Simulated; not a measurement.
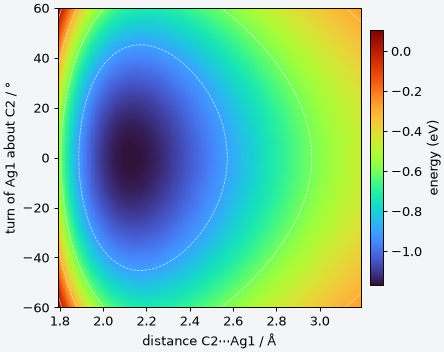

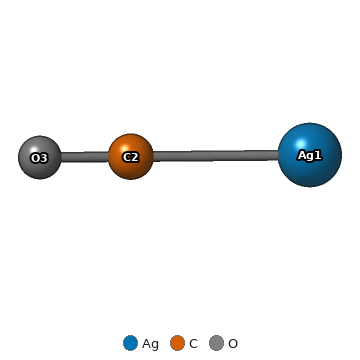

Energy landscape of CAgO, charge +1. The turn is about an axis along (−0.20, −0.98, −0.00) in the frame of the relaxed pair, normal to the line between the partners. The first coordinate is: distance C2···Ag1; the second: turn of Ag1 about C2. Grid: 11 × 11 points; 66 points were computed and 55 follow by symmetry. Points are written as (first, second). Energies are in eV, from the ion and the molecule far apart, frozen as in the relaxed pair, each in its own basis (no counterpoise correction). All numbers below come from an electronic-structure code, RKS r2SCAN0-D4/def2-TZVPD.

The picture shows a smooth colour map with a few white contour lines. Between grid points the surface is interpolated. The second picture is the structure at the lowest point.

### Where are the wells?

The lowest grid point is at (2.178 Å, 0°), −1.16 eV from the ion and the molecule far apart, frozen as in the relaxed pair, each in its own basis (no counterpoise correction). It is the only kind of minimum in the scanned range. The highest grid point, (1.790 Å, −60°), lies 1.27 eV above the lowest. Round the minimum the two coordinates are nearly uncoupled.

Grid values (eV):

```csv
"turn of Ag1 about C2 ↓, distance C2···Ag1 →",1.790,1.845,1.937,2.049,2.178,2.320,2.474,2.639,2.814,2.998,3.190
60,0.10,−0.17,−0.47,−0.65,−0.72,−0.71,−0.64,−0.55,−0.45,−0.35,−0.27
48,−0.12,−0.38,−0.65,−0.82,−0.87,−0.83,−0.75,−0.64,−0.53,−0.42,−0.33
36,−0.29,−0.54,−0.81,−0.96,−0.99,−0.94,−0.84,−0.72,−0.60,−0.48,−0.38
24,−0.42,−0.66,−0.92,−1.06,−1.09,−1.03,−0.92,−0.79,−0.66,−0.53,−0.43
12,−0.50,−0.74,−0.99,−1.13,−1.14,−1.08,−0.97,−0.83,−0.69,−0.57,−0.45
0,−0.52,−0.76,−1.01,−1.15,−1.16,−1.10,−0.98,−0.85,−0.71,−0.58,−0.46
−12,−0.50,−0.74,−0.99,−1.13,−1.14,−1.08,−0.97,−0.83,−0.69,−0.57,−0.45
−24,−0.42,−0.66,−0.92,−1.06,−1.09,−1.03,−0.92,−0.79,−0.66,−0.53,−0.43
−36,−0.29,−0.54,−0.81,−0.96,−0.99,−0.94,−0.84,−0.72,−0.60,−0.48,−0.38
−48,−0.12,−0.38,−0.65,−0.82,−0.87,−0.83,−0.75,−0.64,−0.53,−0.42,−0.33
−60,0.10,−0.17,−0.47,−0.65,−0.72,−0.71,−0.64,−0.55,−0.45,−0.35,−0.27
```

The input of one point:

```yaml
crystal:
  periodic: [false, false, false]
  atoms:
    - { symbol: Ag, position_ang: [-0.263611, 0.054614, -1.817016] }
    - { symbol: C, position_ang: [0.048937, -0.010099, 0.33747] }
    - { symbol: O, position_ang: [0.207839, -0.043, 1.432428] }
total_charge: 1
basis:
  gaussian: { orbitals: def2-TZVPD }
hamiltonian:
  xc: { name: r2SCAN0 }
  dispersion: d4
output:
  forces: true
```

Time for the 66 points that were run: 5.2 min on 1 thread of Arm Neoverse V2 (shared host).
